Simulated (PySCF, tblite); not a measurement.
# C₂H₆CoO₂ (quartet): changes of charge, part 3 of 4

tblite 0.8.0 and PySCF 2.14.0. Atoms count from 0. Earlier steps stand in the parts before.

## 16. Single point (C2H6CoO2+ (quintet)): PBE0-D3(BJ)/ma-def2-SVP

Geometry: BP86-D3(BJ)/def2-SVP, that of another charge or spin state.

Job settings and geometry (Å):

```
{"job": {"kind": "sp", "xc": "PBE0", "basis": "ma-def2-SVP", "d3": "d3bj", "grid": 2}, "charge": 1, "multiplicity": 5}
Co     0.264036    -0.004478    -0.021158
O      0.246611    -0.943121     1.409942
C      0.061755    -1.632048     2.590586
H     -0.844159    -2.286331     2.550822
H     -0.067442    -0.938531     3.458196
H      0.935854    -2.290014     2.821055
O      0.202641     0.937923    -1.449983
C     -0.125616     1.634289    -2.595650
H     -1.133202     2.112957    -2.518196
H     -0.142904     0.967630    -3.493257
H      0.612326     2.448014    -2.803437
```

Output:

```text
coarse grid: 43112 points
cycle   1  E = -1591.8537283527  dE =  1.956e+01  |g| = 3.885e+00  |ddm| = 1.352e+01
cycle   2  E = -1535.1369185237  dE =  5.672e+01  |g| = 7.878e+00  |ddm| = 1.592e+02
cycle   3  E = -1602.8517956995  dE = -6.771e+01  |g| = 3.767e+00  |ddm| = 1.490e+02
cycle   4  E = -1607.7844784060  dE = -4.933e+00  |g| = 2.905e+00  |ddm| = 1.168e+01
cycle   5  E = -1607.7269540061  dE =  5.752e-02  |g| = 3.107e+00  |ddm| = 2.281e+00
cycle   6  E = -1608.1304823458  dE = -4.035e-01  |g| = 2.917e+00  |ddm| = 1.072e+00
cycle   7  E = -1608.3115023188  dE = -1.810e-01  |g| = 2.871e+00  |ddm| = 1.450e-01
cycle   8  E = -1608.1886070082  dE =  1.229e-01  |g| = 2.879e+00  |ddm| = 9.438e-01
cycle   9  E = -1608.2099608065  dE = -2.135e-02  |g| = 2.873e+00  |ddm| = 1.423e-01
cycle  10  E = -1584.9310224706  dE =  2.328e+01  |g| = 5.152e+00  |ddm| = 1.406e+01
cycle  11  E = -1610.4089796042  dE = -2.548e+01  |g| = 1.739e+00  |ddm| = 1.385e+01
cycle  12  E = -1611.3085456208  dE = -8.996e-01  |g| = 9.343e-01  |ddm| = 2.175e+00
cycle  13  E = -1611.4327732419  dE = -1.242e-01  |g| = 1.038e+00  |ddm| = 1.657e+00
cycle  14  E = -1611.7020996015  dE = -2.693e-01  |g| = 6.985e-01  |ddm| = 6.528e-01
cycle  15  E = -1611.8205759666  dE = -1.185e-01  |g| = 4.617e-01  |ddm| = 3.300e-01
cycle  16  E = -1611.9077780892  dE = -8.720e-02  |g| = 1.541e-01  |ddm| = 4.474e-01
cycle  17  E = -1611.9187088403  dE = -1.093e-02  |g| = 3.777e-02  |ddm| = 1.475e-01
cycle  18  E = -1611.9196085180  dE = -8.997e-04  |g| = 1.857e-02  |ddm| = 5.644e-02
cycle  19  E = -1611.9197349628  dE = -1.264e-04  |g| = 1.124e-02  |ddm| = 2.368e-02
cycle  20  E = -1611.9197788247  dE = -4.386e-05  |g| = 9.891e-03  |ddm| = 1.741e-02
cycle  21  E = -1611.9198131541  dE = -3.433e-05  |g| = 4.355e-03  |ddm| = 1.182e-02
cycle  22  E = -1611.9198256039  dE = -1.245e-05  |g| = 1.143e-03  |ddm| = 9.407e-03
cycle  23  E = -1611.9198286864  dE = -3.083e-06  |g| = 6.728e-04  |ddm| = 3.698e-03
final grid: 90360 points
cycle  24  E = -1611.9197670520  dE = -1.492e-06  |g| = 1.149e-03  |ddm| = 3.046e-03
cycle  25  E = -1611.9197630582  dE =  3.994e-06  |g| = 4.004e-03  |ddm| = 5.851e-03
cycle  26  E = -1611.9197689555  dE = -5.897e-06  |g| = 4.219e-04  |ddm| = 4.242e-03
cycle  27  E = -1611.9197697561  dE = -8.006e-07  |g| = 4.376e-04  |ddm| = 1.711e-03
cycle  28  E = -1611.9197713740  dE = -1.618e-06  |g| = 5.638e-04  |ddm| = 4.856e-03
cycle  29  E = -1611.9197721417  dE = -7.677e-07  |g| = 1.416e-04  |ddm| = 3.682e-03
cycle  30  E = -1611.9197722632  dE = -1.215e-07  |g| = 8.404e-05  |ddm| = 1.211e-03
cycle  31  E = -1611.9197723395  dE = -7.622e-08  |g| = 5.496e-05  |ddm| = 1.172e-03
cycle  32  E = -1611.9197723532  dE = -1.374e-08  |g| = 2.098e-05  |ddm| = 5.115e-04
cycle  33  E = -1611.9197723548  dE = -1.567e-09  |g| = 1.080e-05  |ddm| = 1.308e-04
converged SCF energy = -1611.9197723548
```

It took 2.1 min on 1 thread of Arm Neoverse V2, shared host; peak memory 0.64 GiB.

## 17. Geometry optimisation with GFN2-xTB

This step treats C2H6CoO2+ (quintet).

Job settings and geometry (Å):

```
{"job": {"kind": "relax", "xc": "GFN2-xTB", "basis": "xTB"}, "charge": 1, "multiplicity": 5}
Co     0.280300    -0.010600    -0.026400
O      0.235900    -0.934500     1.386900
C      0.079200    -1.639700     2.593800
H     -0.846700    -2.271700     2.530200
H     -0.070700    -0.942400     3.469500
H      0.924900    -2.291700     2.812300
O      0.203100     0.943800    -1.461000
C     -0.114200     1.643300    -2.590600
H     -1.124200     2.106100    -2.519400
H     -0.152300     0.965000    -3.488000
H      0.605400     2.444000    -2.810300
```

Output:

```text
step      E/eV     max force
  0    -505.26240    1.251
  1    -505.31221    0.505
  2    -505.32999    0.380
  3    -505.35328    0.515
  4    -505.37851    0.519
  5    -505.40155    0.473
  6    -505.42224    0.553
  7    -505.44643    0.510
  8    -505.46359    0.451
  9    -505.47732    0.350
 10    -505.48333    0.182
 11    -505.48814    0.200
 12    -505.49119    0.148
 13    -505.49310    0.102
 14    -505.49374    0.059
 15    -505.49408    0.051
 16    -505.49443    0.057
 17    -505.49480    0.065
 18    -505.49515    0.062
 19    -505.49547    0.050
 20    -505.49585    0.055
 21    -505.49649    0.086
 22    -505.49760    0.120
 23    -505.49920    0.141
 24    -505.50087    0.130
 25    -505.50211    0.091
 26    -505.50273    0.073
 27    -505.50325    0.066
 28    -505.50375    0.054
 29    -505.50407    0.052
 30    -505.50422    0.046
 31    -505.50431    0.033
 32    -505.50441    0.034
 33    -505.50453    0.035
 34    -505.50464    0.027
 35    -505.50469    0.028
 36    -505.50474    0.027
 37    -505.50484    0.031
 38    -505.50500    0.035
 39    -505.50520    0.034
 40    -505.50533    0.025
 41    -505.50541    0.020
 42    -505.50550    0.025
 43    -505.50556    0.026
 44    -505.50562    0.016
 45    -505.50565    0.008
```

Along the way: (not every step is listed)

| step | energy from step 0 (eV) | largest force (eV/Å) |
| --- | --- | --- |
| 0 | 0.0000 | 1.2511 |
| 1 | -0.0498 | 0.5049 |
| 2 | -0.0676 | 0.3805 |
| 3 | -0.0909 | 0.5154 |
| 4 | -0.1161 | 0.5191 |
| 5 | -0.1391 | 0.4730 |
| 6 | -0.1598 | 0.5533 |
| 7 | -0.1840 | 0.5104 |
| 8 | -0.2012 | 0.4508 |
| 11 | -0.2257 | 0.1997 |
| 14 | -0.2313 | 0.0591 |
| 17 | -0.2324 | 0.0653 |
| 20 | -0.2335 | 0.0547 |
| 23 | -0.2368 | 0.1408 |
| 26 | -0.2403 | 0.0727 |
| 29 | -0.2417 | 0.0516 |
| 32 | -0.2420 | 0.0341 |
| 35 | -0.2423 | 0.0279 |
| 38 | -0.2426 | 0.0348 |
| 40 | -0.2429 | 0.0253 |
| 41 | -0.2430 | 0.0203 |
| 42 | -0.2431 | 0.0249 |
| 43 | -0.2432 | 0.0260 |
| 44 | -0.2432 | 0.0160 |
| 45 | -0.2432 | 0.0077 |

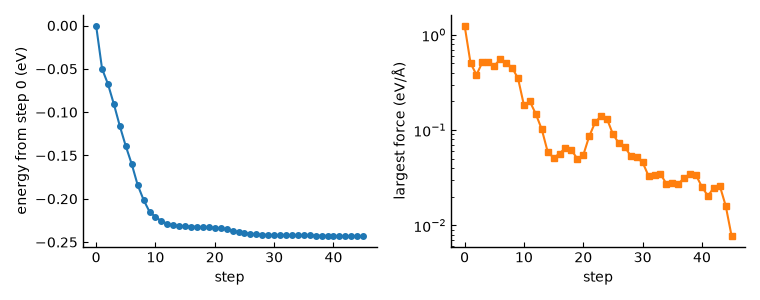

Energy and force, step by step.

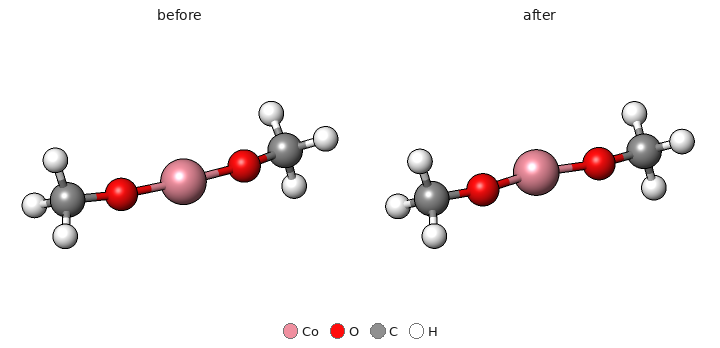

Before and after, at one scale.

Close pairs (by a distance rule), those that changed most:

| bond | before (Å) | after (Å) | change (Å) |
| --- | --- | --- | --- |
| Co0–O6 | 1.725 | 1.651 | -0.074 |
| O1–C2 | 1.407 | 1.366 | -0.041 |
| Co0–O1 | 1.689 | 1.651 | -0.038 |
| C2–H4 | 1.129 | 1.100 | -0.030 |
| C7–H9 | 1.126 | 1.100 | -0.026 |
| C2–H3 | 1.123 | 1.101 | -0.022 |
| C7–H8 | 1.113 | 1.101 | -0.013 |
| C2–H5 | 1.090 | 1.100 | +0.011 |

The final coordinates are the input of the step that follows.

## 18. Harmonic vibrations with GFN2-xTB

Job settings and geometry (Å):

```
{"job": {"kind": "ir", "xc": "GFN2-xTB", "basis": "xTB"}, "charge": 1, "multiplicity": 5}
Co    -0.072418     0.020350     0.004937
O      0.179221    -0.859437     1.379038
C      0.097225    -1.593307     2.527711
H     -0.770540    -2.269562     2.492881
H      0.004052    -0.933078     3.402321
H      1.003804    -2.205347     2.648534
O      0.080775     0.888266    -1.390890
C     -0.091214     1.590661    -2.549197
H     -1.057401     2.117794    -2.540976
H     -0.059801     0.915714    -3.416642
H      0.707046     2.339577    -2.660723
```

Output:

```text
mode    cm-1     km/mol
  1     -15.1     16.92
  2      29.3     34.40
  3      73.6      6.43
  4      74.9     23.76
  5     153.3      0.11
  6     168.1      0.01
  7     288.5     30.72
  8     461.3      8.38
  9     600.8     27.81
 10    1063.0      1.27
 11    1068.2      3.82
 12    1071.5      6.28
 13    1074.7      5.61
 14    1168.5      0.04
 15    1183.5     85.02
 16    1340.3      8.12
 17    1343.5     13.57
 18    1355.7     67.39
 19    1356.9     56.05
 20    1369.1      3.11
 21    1370.2     80.93
 22    2857.2      7.32
 23    2858.0      4.15
 24    2867.8     10.15
 25    2870.2     13.60
 26    2881.3    153.65
 27    2884.4     36.80
ZPE 202.464  H(298)-E 227.243  G(298)-E 111.689 kJ/mol  S 387.57 J/(mol K)
```

Which atoms move in the most intense modes:

| cm⁻¹ | km/mol | atoms |
| --- | --- | --- |
| 29 | 34.4 | Co0 22 %, O6 17 %, O1 17 %, H5 13 % |
| 288 | 30.7 | O1 31 %, O6 31 %, Co0 20 % |
| 1184 | 85.0 | O6 28 %, O1 28 %, C7 20 %, C2 20 % |
| 1356 | 67.4 | H10 25 %, H5 22 %, H8 19 %, H3 18 % |
| 1357 | 56.0 | H4 23 %, H9 19 %, H5 19 %, H3 13 % |
| 1370 | 80.9 | H9 27 %, H10 22 %, H4 13 %, H8 11 % |
| 2881 | 153.7 | H4 49 %, H5 28 % |
| 2884 | 36.8 | H9 50 %, H10 28 % |

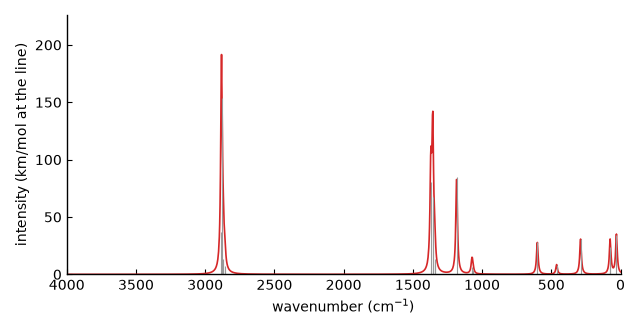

The infrared spectrum from these modes, unscaled. Lines are broadened to a width of 14 cm⁻¹ (Lorentzian).

## 19. Optimising the geometry at BP86-D3(BJ)/def2-SVP

This step treats C2H6CoO2+ (quintet).

The job, as its differences from that of step 18:

```diff
@@ -1,2 +1,2 @@
-{"job": {"kind": "ir", "xc": "GFN2-xTB", "basis": "xTB"}, "charge": 1, "multiplicity": 5}
+{"job": {"xc": "BP86", "basis": "def2-SVP", "d3": "d3bj", "grid": 1, "kind": "geom"}, "charge": 1, "multiplicity": 5}
 Co    -0.072418     0.020350     0.004937
```

Output:

```text
step   0  E = -1612.63018417  max force = 0.015673
step   1  E = -1612.63619920  max force = 0.011378
step   2  E = -1612.63671820  max force = 0.001532
step   3  E = -1612.63676119  max force = 0.000558
step   4  E = -1612.63677897  max force = 0.000963
step   5  E = -1612.63618541  max force = 0.003761
step   6  E = -1612.63671929  max force = 0.002290
step   7  E = -1612.63683087  max force = 0.001255
step   8  E = -1612.63686365  max force = 0.000548
step   9  E = -1612.63684217  max force = 0.000929
step  10  E = -1612.63687031  max force = 0.000660
step  11  E = -1612.63692129  max force = 0.000360
step  12  E = -1612.63694330  max force = 0.000249
step  13  E = -1612.63695454  max force = 0.000149
optimisation converged
```

Run time: 3.6 min. Hardware: 1 thread of Arm Neoverse V2, shared host; peak memory 0.52 GiB.

Along the way: (the energy doesn't fall at every step)

| step | energy from step 0 (eV) | largest force component (eV/Å) |
| --- | --- | --- |
| 0 | 0.0000 | 0.8059 |
| 1 | -0.1637 | 0.5851 |
| 2 | -0.1778 | 0.0788 |
| 3 | -0.1790 | 0.0287 |
| 4 | -0.1795 | 0.0495 |
| 5 | -0.1633 | 0.1934 |
| 6 | -0.1778 | 0.1178 |
| 7 | -0.1809 | 0.0645 |
| 8 | -0.1818 | 0.0282 |
| 9 | -0.1812 | 0.0478 |
| 10 | -0.1819 | 0.0339 |
| 11 | -0.1833 | 0.0185 |
| 12 | -0.1839 | 0.0128 |
| 13 | -0.1842 | 0.0077 |

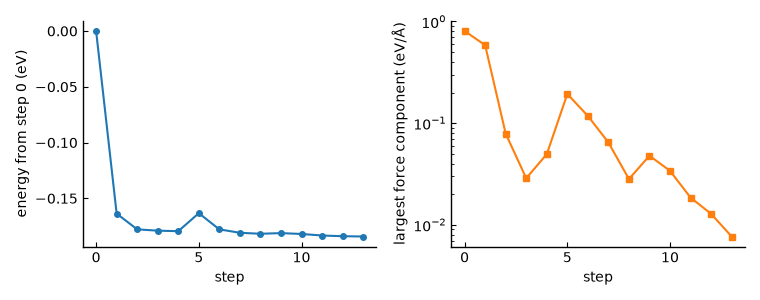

Energy and force, step by step.

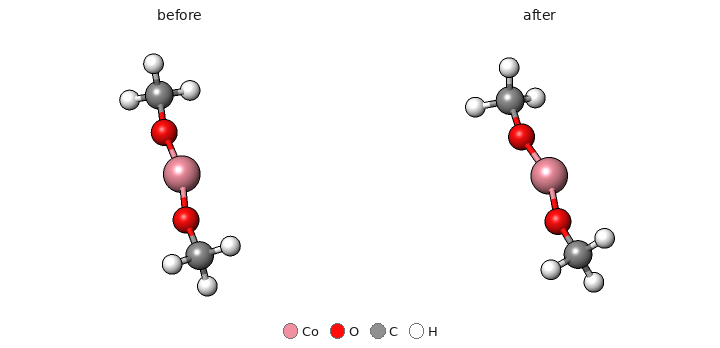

Before and after, at one scale.

Close pairs (by a distance rule), those that changed most:

| bond | before (Å) | after (Å) | change (Å) |
| --- | --- | --- | --- |
| Co0–O6 | 1.651 | 1.709 | +0.058 |
| Co0–O1 | 1.651 | 1.709 | +0.058 |
| O6–C7 | 1.366 | 1.396 | +0.030 |
| O1–C2 | 1.366 | 1.395 | +0.029 |
| C7–H10 | 1.100 | 1.115 | +0.014 |
| C2–H5 | 1.100 | 1.115 | +0.014 |
| C7–H8 | 1.101 | 1.115 | +0.014 |
| C2–H3 | 1.101 | 1.114 | +0.014 |

The final coordinates are the input of the step that follows.

| at the end point | value |
| --- | --- |
| point group (found at 0.08 Å tolerance) | C2 |
| rotational constants (GHz, main isotopes) | 59.565, 1.288, 1.282 |
| ⟨S²⟩ | 6.006 |

## 20. Single point (C2H6CoO2 (quartet)): PBE0-D3(BJ)/ma-def2-SVP

Geometry: BP86-D3(BJ)/def2-SVP, that of another charge or spin state.

Job settings and geometry (Å):

```
{"job": {"kind": "sp", "xc": "PBE0", "basis": "ma-def2-SVP", "d3": "d3bj", "grid": 2}, "charge": 0, "multiplicity": 4}
Co    -0.149696    -0.019812     0.005219
O      0.406716    -0.884771     1.370275
C      0.517965    -1.636724     2.539683
H     -0.167514    -2.514527     2.501219
H      0.280336    -1.007502     3.426832
H      1.564854    -2.009335     2.630072
O     -0.125529     0.917011    -1.424263
C     -0.502216     1.639786    -2.557098
H     -1.400461     2.262177    -2.337780
H     -0.718149     0.947217    -3.401505
H      0.334101     2.316872    -2.848015
```

Output:

```text
coarse grid: 43112 points
cycle   1  E = -1592.0413371677  dE =  1.935e+01  |g| = 3.897e+00  |ddm| = 1.553e+01
cycle   2  E = -1535.8767142209  dE =  5.616e+01  |g| = 8.004e+00  |ddm| = 1.396e+02
cycle   3  E = -1602.8774463539  dE = -6.700e+01  |g| = 3.816e+00  |ddm| = 1.259e+02
cycle   4  E = -1607.9555736942  dE = -5.078e+00  |g| = 2.953e+00  |ddm| = 1.257e+01
cycle   5  E = -1607.8873261299  dE =  6.825e-02  |g| = 3.121e+00  |ddm| = 2.393e+00
cycle   6  E = -1608.3359659761  dE = -4.486e-01  |g| = 2.961e+00  |ddm| = 1.708e+00
cycle   7  E = -1608.7457561914  dE = -4.098e-01  |g| = 2.828e+00  |ddm| = 1.088e+00
cycle   8  E = -1609.0877606627  dE = -3.420e-01  |g| = 2.738e+00  |ddm| = 5.262e-01
cycle   9  E = -1608.9925006334  dE =  9.526e-02  |g| = 2.765e+00  |ddm| = 2.532e-01
cycle  10  E = -1584.5012395484  dE =  2.449e+01  |g| = 4.802e+00  |ddm| = 1.552e+01
cycle  11  E = -1607.8506412271  dE = -2.335e+01  |g| = 2.992e+00  |ddm| = 1.576e+01
...
cycle  85  E = -1612.2214585207  dE =  2.150e-07  |g| = 5.943e-05  |ddm| = 2.913e-03
cycle  86  E = -1612.2214589406  dE = -4.199e-07  |g| = 5.544e-05  |ddm| = 5.758e-03
cycle  87  E = -1612.2214592054  dE = -2.649e-07  |g| = 5.257e-05  |ddm| = 3.761e-03
cycle  88  E = -1612.2214606855  dE = -1.480e-06  |g| = 7.322e-05  |ddm| = 2.546e-02
cycle  89  E = -1612.2214611775  dE = -4.920e-07  |g| = 3.888e-05  |ddm| = 1.126e-02
cycle  90  E = -1612.2214616413  dE = -4.639e-07  |g| = 5.137e-05  |ddm| = 1.403e-02
cycle  91  E = -1612.2214619600  dE = -3.186e-07  |g| = 2.838e-05  |ddm| = 1.486e-02
cycle  92  E = -1612.2214620863  dE = -1.264e-07  |g| = 1.169e-04  |ddm| = 1.235e-02
cycle  93  E = -1612.2214620690  dE =  1.734e-08  |g| = 2.070e-05  |ddm| = 3.149e-03
cycle  94  E = -1612.2214620745  dE = -5.561e-09  |g| = 1.120e-05  |ddm| = 7.089e-04
converged SCF energy = -1612.2214620745
```

It took 3.1 min on 1 thread of Arm Neoverse V2, shared host; peak memory 0.64 GiB.

(Continued in part 4 of 4.)
